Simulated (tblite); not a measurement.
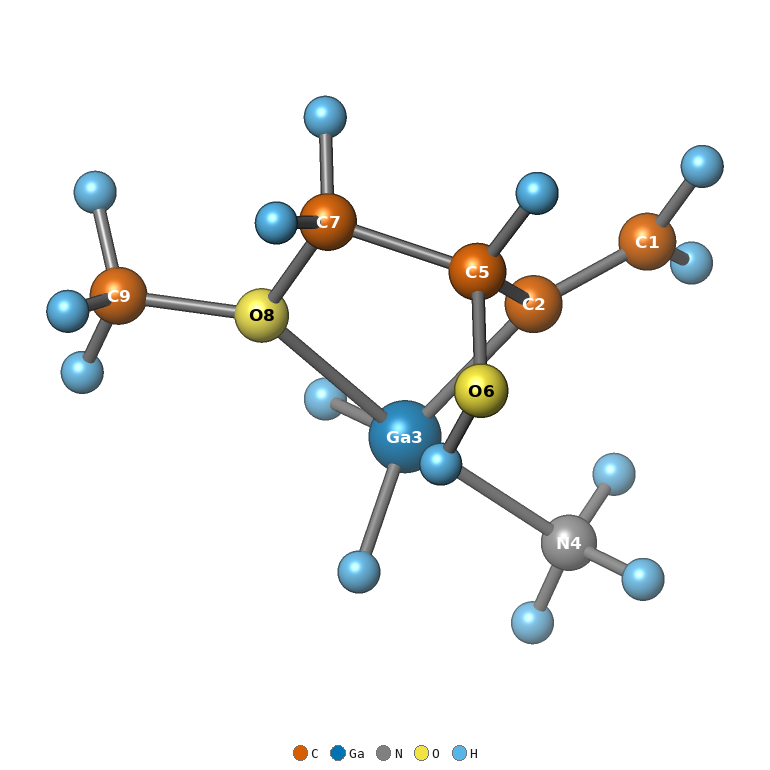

Depth is shown by fading: the farther an atom, the more it takes the colour of the background. The computed structure is the end point of a GFN2-xTB optimisation. A GFN2-xTB frequency run at this geometry shows a minimum.

**What is the conformation of the ring C2–Ga3–O8–C7–C5?**

It is a twist (half-chair). The Cremer–Pople amplitude Q is 0.49 Å.

**Give the torsion angles round the ring, beginning with the bond from its second to its third atom.**

−7°, −20°, 47°, −54°, 32°.

The GFN2-xTB harmonic vibrations run behind this (23 atoms in its input) took 3.1 s on one thread of Intel Xeon at 2.5 GHz, with a peak memory of 0.19 GiB. The host was shared with other jobs.
